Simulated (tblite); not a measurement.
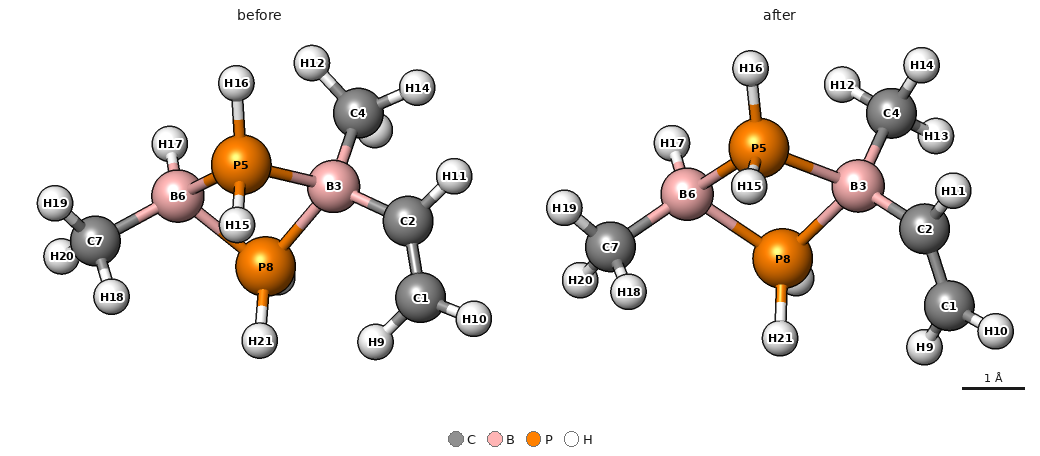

The structure of C4H14B2P2 before (left) and after (right) a relaxation, at one scale.

The picture is a ball-and-stick view, seen from a free direction.

The calculation used GFN2-xTB geometry optimisation, gas phase in tblite. 

What changed between the two?

Answer. After 168 geometry steps the energy has fallen by 1.046 eV. An H atom moves most after the best rigid fit: 0.78 Å. By element the largest moves are H 0.78 Å, P 0.29 Å, C 0.29 Å, B 0.18 Å. Some distances before and after: B–P 1.907 → 1.991 Å, B–P 1.887 → 1.970 Å, B–C 1.569 → 1.625 Å, B–C 1.557 → 1.586 Å. Bond angles that change, for instance: H–P–H 117.3° → 96.4°, H–P–H 113.3° → 96.6°, B–P–H 113.3° → 122.0°. Among other motions, torsion angles change about B–C by about 35°, B–C by about 30°.

The GFN2-xTB geometry optimisation behind this (22 atoms in its input) took 1.2 s of wall time on one thread of Arm Neoverse V2, with a peak memory of 0.18 GiB. The host was shared with other jobs, which can slow a run.
